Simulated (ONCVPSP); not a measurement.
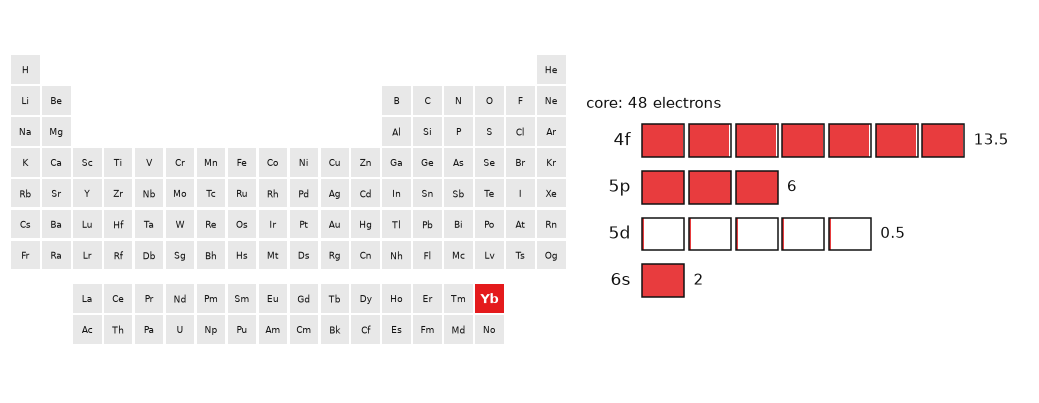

*Left, the place of ytterbium in the periodic table; right, the valence shells of the reference configuration: a box for each of the 2l + 1 orbitals, shaded by the share of the shell that is filled, with the electron count at the right.*

# Pseudopotential generation for Yb

Ytterbium (Yb, Z = 70), core [Kr] 4d10 5s2, reference valence 4f13.5 5p6 5d0.5 6s2, valence charge 22. Level asked for: ONCV potential, LDA (Perdew-Zunger), fully relativistic, made with ONCVPSP 4.0.1.

## Input
```
# ATOM AND REFERENCE CONFIGURATION
# atsym  z   nc   nv     iexc    psfile
  Yb 70.00   10    4        3      upf
#
#   n    l    f
    1    0    2.00
    2    0    2.00
    2    1    6.00
    3    0    2.00
    3    1    6.00
    3    2   10.00
    4    0    2.00
    4    1    6.00
    4    2   10.00
    5    0    2.00
    4    3   13.50
    5    1    6.00
    5    2    0.50
    6    0    2.00
#
# PSEUDOPOTENTIAL AND OPTIMIZATION
# lmax
    3
#
#   l,   rc,      ep,       ncon, nbas, qcut
    0    3.10    0.00    4    9    2.40
    1    1.60    0.00    3    6    5.90
    2    2.20    0.00    4    9    3.90
    3    1.20    0.00    5   10   12.60
#
# LOCAL POTENTIAL
# lloc, lpopt,  rc(5),   dvloc0
    4    5    0.85    3.00
#
# VANDERBILT-KLEINMAN-BYLANDER PROJECTORs
# l, nproj, debl
    0    3    3.00
    1    2    1.70
    2    2    2.30
    3    2    0.80
#
# MODEL CORE CHARGE
# icmod, fcfact, rcfact
    3    2.00    1.30
#
# LOG DERIVATIVE ANALYSIS
# epsh1, epsh2, depsh
   -3.00    5.00    0.02
#
# OUTPUT GRID
# rlmax, drl
    6.00    0.01
#
# TEST CONFIGURATIONS
# ncnf
    4
# nvcnf
#   n    l    f
    4
    4    3   14.00
    5    1    6.00
    5    2    0.00
    6    0    2.00
#
    4
    4    3   14.00
    5    1    6.00
    5    2    0.00
    6    0    1.00
#
    4
    4    3   14.00
    5    1    6.00
    5    2    0.00
    6    0    0.00
#
    4
    4    3   13.00
    5    1    6.00
    5    2    1.00
    6    0    2.00
#
```

Hardware: 1 CPU thread, shared host.

Command:
```bash
oncvpspr.x < Yb.dat > Yb.out
```

## Output (extracts)
```
ONCVPSP  (Optimized Norm-Conservinng Vanderbilt PSeudopotential)
relativistic version 4.0.1

#   n    l    f        energy (Ha)
    1    0    2.00    -2.2460560D+03
    2    0    2.00    -3.8046098D+02
    2    1    6.00    -3.2455814D+02    -3.6299468D+02
    3    0    2.00    -8.5844880D+01
    3    1    6.00    -6.9971081D+01    -7.8126329D+01
    3    2   10.00    -5.5014486D+01    -5.6797625D+01
    4    0    2.00    -1.6976635D+01
    4    1    6.00    -1.1998514D+01    -1.3854736D+01
    4    2   10.00    -6.5180758D+00    -6.8563946D+00
    5    0    2.00    -2.1030561D+00
    4    3   13.50    -2.1491662D-01    -2.6478600D-01
    5    1    6.00    -1.0158474D+00    -1.2483370D+00
    5    2    0.50    -5.0252527D-02    -5.9776829D-02
    6    0    2.00    -1.6403518D-01

Reference configufation results
  iterations    38
  all-electron total energy (Ha)   -1.40672419D+04

Begin loop to  construct optimized pseudo wave functions
and semi-local pseudopoentials for all angular momenta

   Wellstate for l =  0  n =  9 kap= -1
     eigenvalue =   2.8360
     asymptotic potential =   3.3360
     half-point radius =  5.1611

   Wellstate for l =  0  n = 11 kap= -1
     eigenvalue =   5.8360
     asymptotic potential =   6.3360
     half-point radius =  5.2301

Calculating optimized projector #   1

 for l=   0

    Fraction of norm inside rc  0.347500
    Optimizing pswf for qcut=   2.40 a_B^-1,  ecut=   2.89 Ha
    Residual kinetic energy error=  1.53D-04 Ha
 ERROR pspot:  first pseudo wave function has node,          program will stop
 ERROR pspot: try changing psp parameters for this l
```

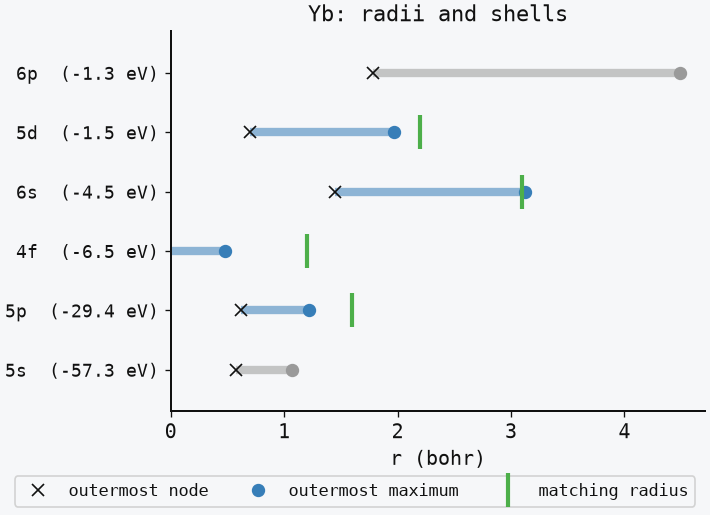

*Outer shells of the all-electron reference atom: each bar runs from the outermost node (or the nucleus) to the outermost maximum of u(r); the tick is the radius chosen for the pseudo-wave. Shells without a tick have no pseudo-wave of their own. Levels, nodes and maxima are from ld1.x, scalar-relativistic.*

- Radii against the shells: 5p: 1.60 bohr, outside the maximum; 4f: 1.20 bohr, outside the maximum; 6s: 3.10 bohr, between node and maximum; 5d: 2.20 bohr, outside the maximum.

## What the run reported

| quantity | value |
| --- | --- |
| outcome | ended with an error |
| wall time | 2.4 s |

## Diagnosis

The generator stopped with the message “ERROR pspot: first pseudo wave function has node, program will stop”. In words: the optimised pseudo-wave of the first projector has a node, so the radial equation cannot be inverted for a potential. It was at work on the s channel when it stopped.
